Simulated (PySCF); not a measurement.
**CH7ClF2O4Si4: density, localisation and related maps**

Input

```
{"job": {"xc": "PBE0", "basis": "pcSseg-1", "kind": "nmr", "pop": true}, "charge": 0, "multiplicity": 1}
C      2.996090    -0.052127     0.758588
Si     1.554416     0.167710    -0.426012
F      2.032768     0.497630    -1.925729
O      0.629549     1.405000     0.023307
Si    -0.750231     2.254431    -0.026084
O     -2.046597     1.278299    -0.005096
Si    -2.825620    -0.105918     0.256325
Cl    -3.267884    -0.248015     2.179290
O     -1.933824    -1.385051    -0.178453
Si    -0.540925    -2.162322    -0.356178
F     -0.248808    -2.898133     1.033958
O      0.708561    -1.195259    -0.619940
H      3.539990     0.878081     0.888231
H      3.691392    -0.792284     0.375164
H      2.667262    -0.385462     1.738117
H     -0.735128     3.001612     1.222030
H     -0.851362     2.959677    -1.292871
H     -3.959566    -0.118979    -0.640814
H     -0.669887    -3.089638    -1.445387
```

Run with:

```sh
OMP_NUM_THREADS=1 python ens_run.py task.json out
```

Geometry: GFN2-xTB.

Level of theory: PySCF, PBE0/pcSseg-1, SCF density, gas phase, non-relativistic.

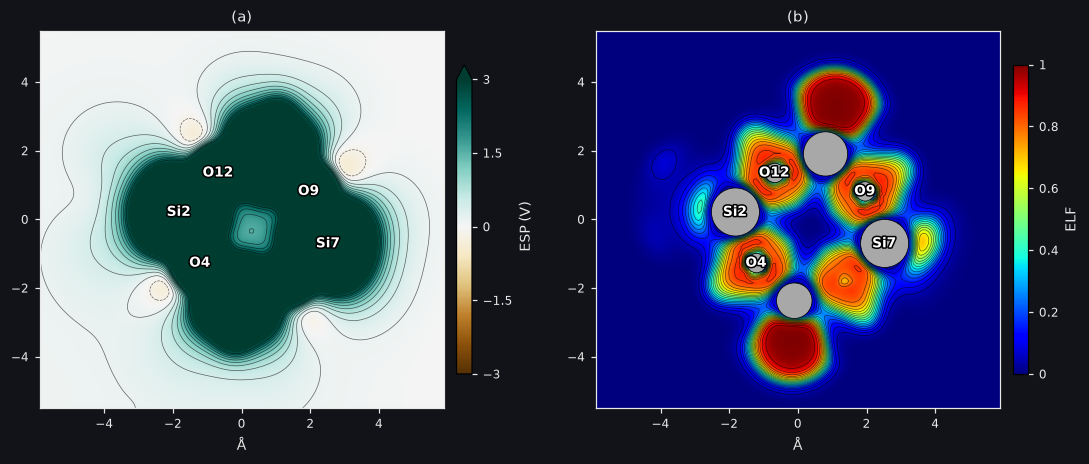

Figure 1. (a) molecular electrostatic potential; (b) ELF on the plane of atoms O4, Si2 and O12. Grey discs cover the atomic cores in the ELF map.

Read the bonding off the picture.

Answer. Atoms in the plane: Si and O.
Si–O (1.61 Å): the ELF peaks at about 0.85 between the atoms, as expected for a polar covalent bond.
The ELF also peaks beside O6, O4, O9 and O12, away from the bonds: lone-pair regions.
In this plane, outside the dense part of the molecule, the potential is most negative (−0.4 V) near O9.

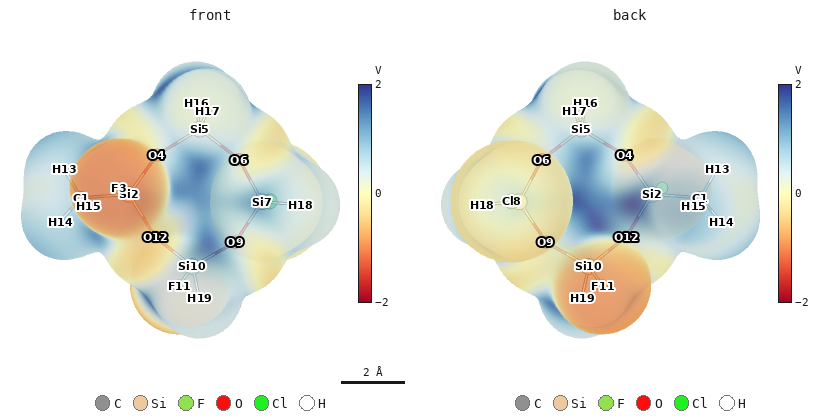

Figure 2. The electrostatic potential painted on the density surface at 0.002 e/bohr³, seen from the front and from behind; red is negative and blue positive.

Where is the surface potential most negative and most positive?

Answer. The most negative region (about −1.0 V, or −23 kcal/mol for a unit charge) lies over F3, the most positive (about +1.8 V, or +42 kcal/mol for a unit charge) over Si2, Si5, Si7 and Si10.

How polar is the molecule by this calculation?

Answer. Its dipole moment is 1.04 D.

The PBE0/pcSseg-1 NMR shielding run behind this (19 atoms in its input) took 1.8 min on one thread of Intel Xeon Platinum 8488C, with a peak memory of 1.5 GiB. The host was shared with other jobs.
